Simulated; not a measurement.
A series of calculations on CH₉NSeSi₂

## 1. Relaxation

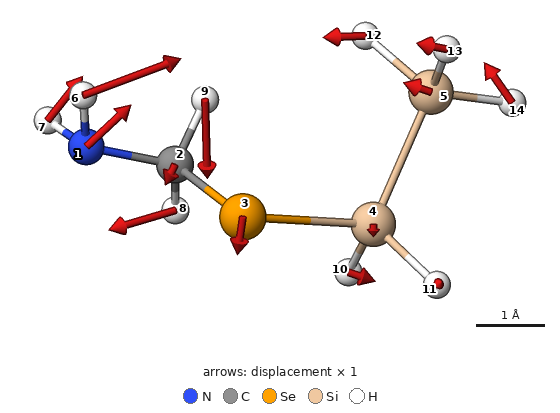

This is a relaxation of CH$_{9}$NSeSi$_{2}$. The starting structure is drawn; red arrows show the displacements, at their true length. The two geometries are superimposed by the best rigid fit.

A ball-and-stick model, seen face on.

The run was meant to prepare an end point of a later path (torsion) calculation, from a guessed geometry; whether the relaxed structure still is that end point isn't judged here.

Method: RKS PBE0-D4/def2-SVP.

Input
```yaml
crystal:
  periodic: [false, false, false]
  atoms:
    - { symbol: "N", position_ang: [-1.305, 2.1517, 1.4602] }
    - { symbol: C, position_ang: [-0.9914, 1.0802, 0.5829] }
    - { symbol: Se, position_ang: [-0.5273, -0.4537, 1.6616] }
    - { symbol: Si, position_ang: [-0.0528, -1.7509, -0.1665] }
    - { symbol: Si, position_ang: [1.7487, -1.118, -1.2084] }
    - { symbol: H, position_ang: [-0.4936, 2.5193, 1.9568] }
    - { symbol: H, position_ang: [-1.6114, 2.9967, 0.8393] }
    - { symbol: H, position_ang: [-1.8174, 0.829, -0.0606] }
    - { symbol: H, position_ang: [-0.1293, 1.3888, -0.0242] }
    - { symbol: H, position_ang: [-1.2617, -1.649, -1.065] }
    - { symbol: H, position_ang: [0.0112, -3.1613, 0.2821] }
    - { symbol: H, position_ang: [1.6148, 0.2806, -1.6479] }
    - { symbol: H, position_ang: [2.822, -1.1599, -0.262] }
    - { symbol: H, position_ang: [1.9802, -1.9827, -2.3195] }
basis:
  gaussian: { orbitals: def2-SVP }
hamiltonian:
  xc: pbe0
  dispersion: d4
relax:
  f_tol: 0.015
  max_steps: 40
```

Run as
```bash
dft run input.yaml --threads 2 --pin off --max-ram 3072MiB --backend cpu --events-out ev --progress --plain --runs-dir out
```

Atoms of which element are displaced furthest, and by how much?

Answer. Hydrogen: up to 1.64 Å, against 0.92 Å for nitrogen.

Describe the change and its energy.

Answer. The atom that moves furthest after the best rigid fit is H6 (1.64 Å). By element the largest moves are H 1.64 Å, N 0.92 Å, Se 0.63 Å, Si 0.48 Å, C 0.36 Å. Among the contacts that change: Si4–Si5 2.175 → 2.346 Å, N1–H7 1.092 → 1.018 Å, Si5–H13 1.432 → 1.495 Å, C2–Se3 1.932 → 1.985 Å. Among the angles between lasting bonds that change: N1–C2–H9 107.6° → 117.0°, Se3–Si4–H10 105.7° → 112.3°, H6–N1–H7 102.8° → 108.4°. Among other motions, groups turn about C2–Se3 by about 70°. The energy falls by 14.3 kcal/mol in 28 accepted moves (31 points after the start). The largest force component goes from 2.9 to 0.011 eV/Å. The line search rejected the trial steps at points 10, 16, 20 of the run, counted from 0.

## 2. Relaxation

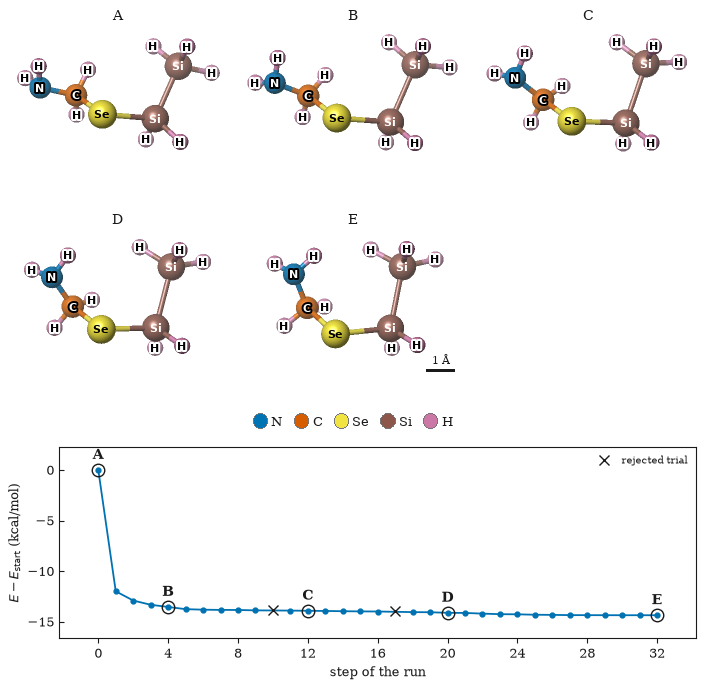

Frames of a relaxation of CH$_{9}$NSeSi$_{2}$, marked on the history of the run. Style: ball-and-stick. Shown at a tilt.

The run was meant to prepare an end point of a later path (torsion) calculation, from a guessed geometry; whether the relaxed structure still is that end point isn't judged here.

The calculation used an electronic-structure code, RKS PBE0-D4/def2-SVP. Set-up: no spin polarisation; force threshold 0.015 eV/Å; at most 40 steps.

Describe the path.

After 30 accepted moves (32 points after the start) the energy has fallen by 14.4 kcal/mol. The largest force component goes from 2.9 to 0.0072 eV/Å. The line search rejected the trial steps at points 10, 17 of the run, counted from 0. The largest move after the best rigid fit is that of an H atom, 1.67 Å. Largest moves by element: H 1.67 Å, N 0.94 Å, Se 0.62 Å, Si 0.46 Å, C 0.36 Å. Some distances before and after: Si–Si 2.175 → 2.345 Å, H–N 1.092 → 1.018 Å, H–Si 1.432 → 1.497 Å, C–Se 1.932 → 1.984 Å. Bond angles that change, for instance: N–C–H 107.6° → 117.0°, Se–Si–H 105.7° → 112.2°, Si–Si–H 107.2° → 113.3°. Among other motions, groups turn about C–Se by about 70°. From step 0 to 4: an H atom moves most (0.38 Å), energy −13.5 kcal/mol. From step 4 to 12: an H atom moves most (0.49 Å), energy −0.38 kcal/mol. From step 12 to 20: an H atom moves most (0.51 Å), energy −0.20 kcal/mol. From step 20 to 32: an H atom moves most (0.41 Å), energy −0.24 kcal/mol.

| step | E − E(0), kcal/mol | largest force component, eV/Å | note |
| --- | --- | --- | --- |
| 0 | 0.00 | 2.9407 |  |
| 1 | -11.99 | 0.8325 |  |
| 2 | -12.90 | 0.2961 |  |
| 3 | -13.32 | 0.2599 |  |
| 4 | -13.54 | 0.2023 |  |
| 5 | -13.76 | 0.0943 |  |
| 6 | -13.81 | 0.0535 |  |
| 7 | -13.83 | 0.1170 |  |
| 8 | -13.84 | 0.2679 |  |
| 9 | -13.88 | 0.0785 |  |
| 10 | -13.86 | 0.2459 | rejected |
| 11 | -13.90 | 0.0267 |  |
| 12 | -13.92 | 0.1462 |  |
| 13 | -13.93 | 0.1431 |  |
| 15 | -13.98 | 0.1326 |  |
| 16 | -13.99 | 0.1806 |  |
| 17 | -13.97 | 0.2410 | rejected |
| 18 | -14.05 | 0.1305 |  |
| 19 | -14.06 | 0.1057 |  |
| 20 | -14.12 | 0.1139 |  |
| 22 | -14.20 | 0.1384 |  |
| 23 | -14.25 | 0.0555 |  |
| 24 | -14.27 | 0.0805 |  |
| 25 | -14.31 | 0.0779 |  |
| 26 | -14.32 | 0.0880 |  |
| 27 | -14.35 | 0.0434 |  |
| 29 | -14.35 | 0.0151 |  |
| 30 | -14.36 | 0.0271 |  |
| 31 | -14.36 | 0.0197 |  |
| 32 | -14.36 | 0.0072 |  |

## 3. Path

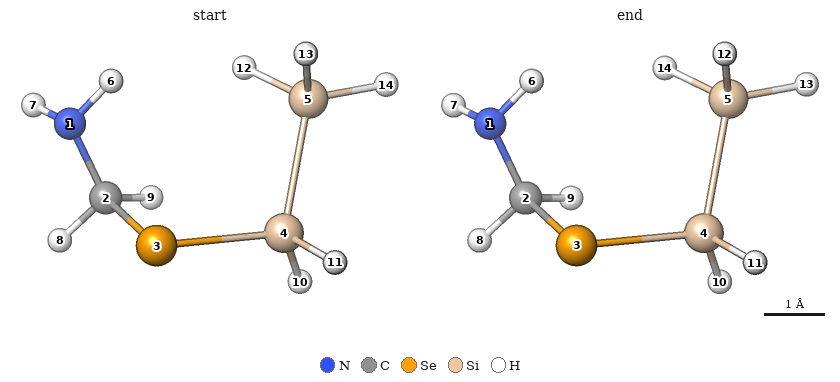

The two relaxed end points of a path for CH9NSeSi2. Style: ball-and-stick. Shown at a tilt.

Level of theory: RKS PBE0-D4/def2-SVP.

Settings: 7 movable images; climbing image; force threshold 0.03 eV/Å; iteration limit 60.

Start:
```xyz
14

N    -0.4854    2.0064    1.1264
C    -1.3611    1.0103    0.5963
Se   -1.1254   -0.7154    1.5478
Si   -0.2126   -1.8610   -0.1995
Si    1.7215   -0.7300   -0.8938
H     0.4841    1.8336    0.8708
H    -0.7440    2.9351    0.7990
H    -2.4062    1.2992    0.7802
H    -1.2713    0.7859   -0.4859
H    -1.1701   -2.0099   -1.3424
H     0.1260   -3.2198    0.3221
H     1.3823    0.7144   -1.1136
H     2.7528   -0.8054    0.1863
H     2.2965   -1.2726   -2.1651
```

End:
```xyz
14

N    -0.5826    2.0781    0.9259
C    -1.4120    1.0155    0.4529
Se   -1.1696   -0.6152    1.5575
Si   -0.1547   -1.8772   -0.0479
Si    1.7773   -0.7519   -0.7560
H     0.3993    1.9130    0.7171
H    -0.8544    2.9677    0.5122
H    -2.4701    1.2897    0.5738
H    -1.2751    0.7025   -0.6020
H    -1.0604   -2.1477   -1.2103
H     0.1961   -3.1774    0.5996
H     2.7540   -0.6908    0.3743
H     2.4325   -1.3886   -1.9415
H     1.4067    0.6531   -1.1266
```

> What barrier does the band find between them, and by what path?

The two ends have the same energy, and the highest point, image 4, lies 4.97 kJ/mol above the start. The motion is a rotation about the Si4–Si5 bond by about 120°. No bond forms or breaks between the ends. The band converged in 38 iterations. The largest component of the band force went from 8 to 0.022 eV/Å. The climbing image converged on the top of the path. Its vibrational analysis gives one imaginary mode (83i cm⁻¹), as a transition state must have.

Energies of the converged images:

```tsv
image	path (Å)	E (kJ/mol)
0	0.00	0.00
1	0.72	0.71
2	1.45	2.25
3	2.18	4.12
4	2.90	4.97
5	3.93	4.13
6	4.97	2.94
7	6.00	1.30
8	7.03	0.00
```

The geometry at the top of the path:

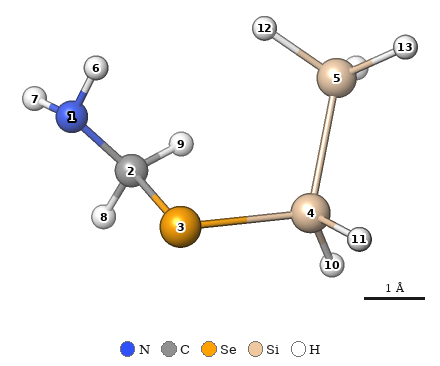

Cost: 7.7 min on 2 threads of AMD EPYC 9R45 96-Core Processor (Zen 5), on a shared host, peak memory 0.49 GiB.
